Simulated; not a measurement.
## Single-point calculation, with input and output: InH2BrO2

System: InH2BrO2, SMILES [OH][In]([OH])[Br].
Method: RPA (PBE)/STO-3G, RKS.

A bond length was changed on purpose from its optimised value.

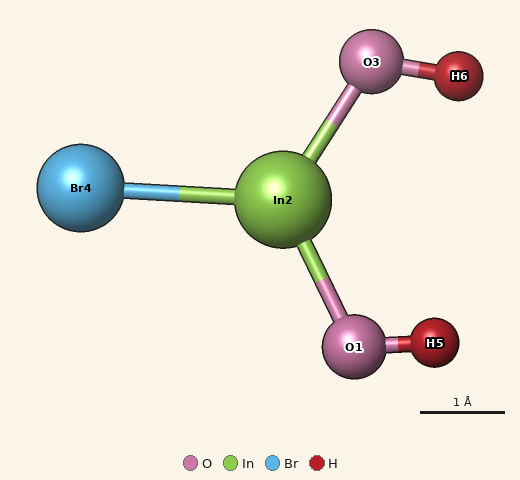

Figure 1. The structure (ball-and-stick view, seen on its broad side; atoms are numbered from 1 in the order of the input). Sticks mark near contacts.

## Summary

- outcome: converged
- total energy: −8376.691801 hartree
- SCF energy: −8379.297027 hartree
- correlation energy: −0.282361 hartree
- basis functions: 57
- SCF solution under orbital rotations: stable
- hardware: 1 thread of Intel Xeon @ 2.50GHz (Skylake/Cascade Lake), 189 GiB of memory available, shared host
- wall time: 5.4 s
- peak memory: 0.13 GiB

## Input
```yaml
crystal:
  periodic: [false, false, false]
  atoms:
    - {symbol: O, position_ang: [-1.107943, 1.221754, -0.530692]}
    - {symbol: In, position_ang: [-0.307043, -0.549346, -0.187992]}
    - {symbol: O, position_ang: [1.446257, -0.745046, 0.697208]}
    - {symbol: Br, position_ang: [-1.511843, -2.542346, -0.874292]}
    - {symbol: H, position_ang: [-0.553143, 1.946354, -0.229992]}
    - {symbol: H, position_ang: [1.879000, 0.182700, 0.960000]}
basis:
  gaussian:
    orbitals: STO-3G
hamiltonian:
  xc: pbe
correlation:
  method: rpa
```

Launch command:
```bash
dft run job.yaml --threads 1 --pin off --max-ram 2610MiB --events-out events.jsonl --progress --plain --runs-dir runs
```

## The program's output
```
Functional definition: PBE
  name "PBE"
  parameter kappa = 0.804
  parameter beta = 0.06672455060314922
  exchange = pbe_x(kappa = kappa, mu = beta*pi^2/3)
  correlation = pbe_c(beta = beta)
717 factors; integrals over basis functions are off by at most 4.5e-5 eV
mean field evaluation 1: about -228005.0410 eV, gradient 4.3e1 eV
mean field evaluation 2: about -228005.0075 eV, gradient 4.3e1 eV
mean field evaluation 4: about -228010.8694 eV, gradient 1.7e1 eV
mean field evaluation 8: about -228012.2931 eV, gradient 5.2e-2 eV
mean field evaluation 16: about -228012.2879 eV, gradient 1.9e-5 eV
mean field -228012.28785004 eV, -8379.2970262095 hartree, gradient 5.9e-6 eV, S^2 0.000000; 0 other end points of the search recorded, 0 dependent functions left out
29 core orbitals not correlated: weight in the atoms' cores, before any rotation towards them, 1.000 or more for the frozen orbitals, at most 0.000 for the correlated occupied ones
reference -227933.71262736 eV, -8376.4094400362 hartree; 22, 22 occupied and 6, 6 virtual orbitals, 717 factors
Total energy: -227941.39607229 eV, -8376.6918014293 hartree
```
